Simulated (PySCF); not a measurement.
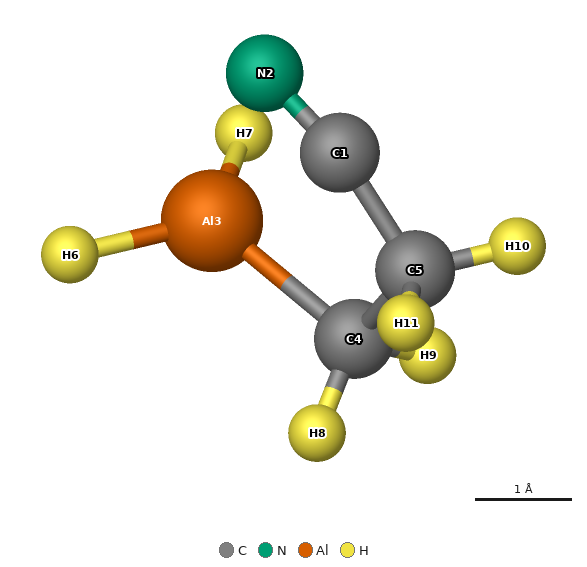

Figure 1. The structure as given in the input (ball-and-stick view, seen at a tilt; atoms are numbered from 1 in the order of the input). Sticks mark near contacts. Bond lengths as drawn: Al–C 2.04 Å, Al–H 1.59 Å, C–C 1.46 to 1.56 Å, C–H 1.10 Å and C–N 1.17 Å.

## NMR shielding calculation, with input and output: C3H6AlN

C3H6AlN, computed with GIAO B97-2/pcSseg-1 NMR shielding, non-relativistic, gas phase (PySCF 2.14.0).

The geometry comes from this level: PBE0-D3(BJ)/def2-SVP. Figures and captions count atoms from 1; the log counts them from 0 in places.

## Input file
```
{"job": {"xc": "B97-2", "basis": "pcSseg-1", "kind": "nmr", "pop": true}, "charge": 0, "multiplicity": 1}
C     -2.168612     0.046795     0.953536
N     -1.934884    -0.515165     1.947105
Al    -0.173129    -1.363124     0.601501
C     -0.861113    -0.248739    -0.960784
C     -2.102907     0.519848    -0.424538
H      1.059906    -0.774519     1.416510
H     -0.575455    -2.902035     0.621346
H     -0.107371     0.468135    -1.319019
H     -1.153612    -0.875603    -1.816252
H     -3.043421     0.276889    -0.942405
H     -1.993944     1.615185    -0.432846
```

The first line tells a small driver script what to run in PySCF; the rest is the geometry in Å.

Machine: 1 CPU thread, shared host.

Command:
```bash
OMP_NUM_THREADS=1 python <driver script> task.json out
```

## Output
```
coarse grid: 9664 points
cycle   1  E = -414.9134767370  dE =  3.432e-01  |g| = 4.500e-01  |ddm| = 2.970e+00
cycle   2  E = -414.7995773957  dE =  1.139e-01  |g| = 8.609e-01  |ddm| = 9.293e-01
cycle   3  E = -414.9603135791  dE = -1.607e-01  |g| = 1.591e-01  |ddm| = 5.958e-01
cycle   4  E = -414.9658259236  dE = -5.512e-03  |g| = 4.747e-02  |ddm| = 1.390e-01
cycle   5  E = -414.9663948256  dE = -5.689e-04  |g| = 5.521e-03  |ddm| = 4.373e-02
cycle   6  E = -414.9664019496  dE = -7.124e-06  |g| = 1.282e-03  |ddm| = 6.096e-03
final grid: 88744 points
cycle   7  E = -414.9870736915  dE = -3.291e-05  |g| = 4.823e-03  |ddm| = 2.224e-02
cycle   8  E = -414.9870746595  dE = -9.680e-07  |g| = 3.097e-03  |ddm| = 5.295e-03
cycle   9  E = -414.9870760644  dE = -1.405e-06  |g| = 1.010e-03  |ddm| = 2.835e-03
cycle  10  E = -414.9870762674  dE = -2.030e-07  |g| = 3.545e-04  |ddm| = 8.107e-04
cycle  11  E = -414.9870762957  dE = -2.831e-08  |g| = 5.041e-05  |ddm| = 2.520e-04
cycle  12  E = -414.9870762962  dE = -4.910e-10  |g| = 1.942e-05  |ddm| = 5.121e-05
```

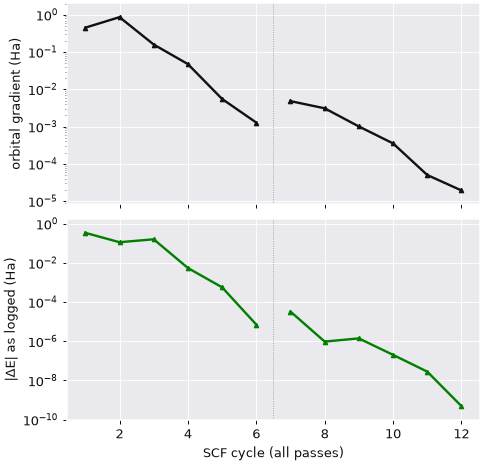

Figure 2. Convergence of the self-consistent field: orbital gradient and size of the energy change against the SCF cycle. The dotted line marks the change from a coarse to the final integration grid. The first 6 cycles use a coarse grid, the final grid takes over at cycle 7, and the field converges after 12 cycles in all.

```
converged SCF energy = -414.9870762962

GIAO shielding tensors (ppm)
atom      isotropic    diamagn.    paramagn.     s11        s22        s33       span
  0 C       44.788     269.457    -224.668    -90.077    -64.266    288.708    378.785
  1 N      -16.527     336.485    -353.011   -210.331    -91.122    251.873    462.204
  2 Al     413.742     796.424    -382.682    355.171    396.707    489.346    134.175
  3 C      184.717     254.556     -69.840    172.367    178.444    203.339     30.972
  4 C      171.732     251.264     -79.532    160.494    172.874    181.828     21.333
  5 H       26.972      30.313      -3.341     24.336     24.937     31.644      7.308
  6 H       26.973      29.368      -2.396     24.332     24.939     31.647      7.315
  7 H       30.461      33.173      -2.712     26.264     28.088     37.030     10.766
  8 H       30.453      31.453      -0.999     26.261     28.082     37.017     10.755
  9 H       28.965      26.795       2.170     24.454     26.907     35.534     11.079
 10 H       28.969      29.267      -0.298     24.461     26.922     35.524     11.063
```

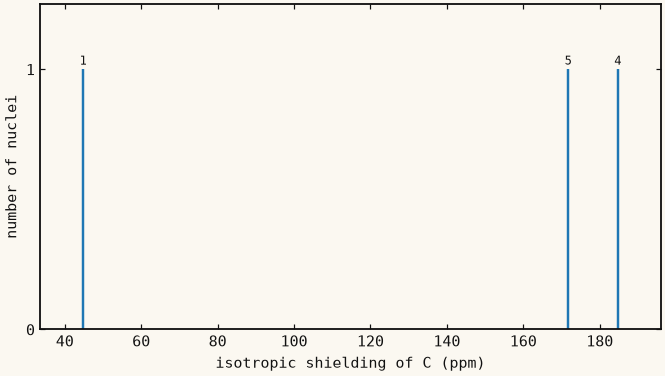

Figure 3. Isotropic shieldings of the carbon nuclei in this fixed geometry, labelled by atom number; shielding grows to the right, so chemical shift grows to the left. The least shielded is C1 (44.8 ppm), the most shielded C4 (184.7 ppm).

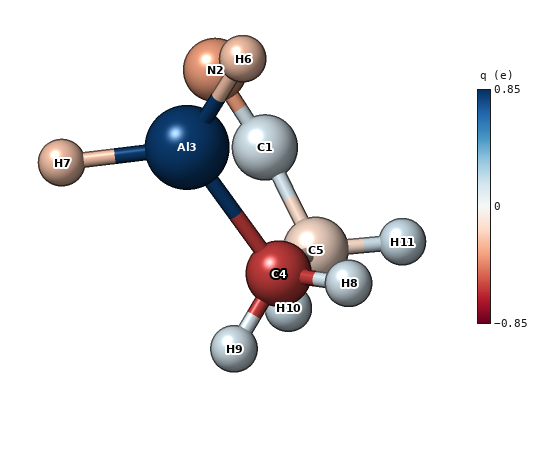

Figure 4. Mulliken charges, as the colour of each atom (ball-and-stick view, seen at a tilt; atoms are numbered from 1 in the order of the input). By element: C −0.59 to +0.14, N −0.35, Al +0.81 and H −0.24 to +0.17 e.

## Summary

```json
{"quantity": "outcome", "value": "converged"}
{"quantity": "total energy", "value": "−414.987076 hartree"}
{"quantity": "HOMO", "value": "−7.61 eV"}
{"quantity": "LUMO", "value": "−1.06 eV"}
{"quantity": "dipole moment", "value": "4.12 D"}
{"quantity": "isotropic shielding, C", "value": "44.8 to 184.7 ppm"}
{"quantity": "isotropic shielding, N", "value": "−16.5 ppm"}
{"quantity": "isotropic shielding, Al", "value": "413.7 ppm"}
{"quantity": "isotropic shielding, H", "value": "27.0 to 30.5 ppm"}
{"quantity": "wall time", "value": "9.4 s"}
{"quantity": "peak memory", "value": "0.62 GiB"}
```

Hardware used: one thread of Arm Neoverse V1. The machine was shared with other jobs.
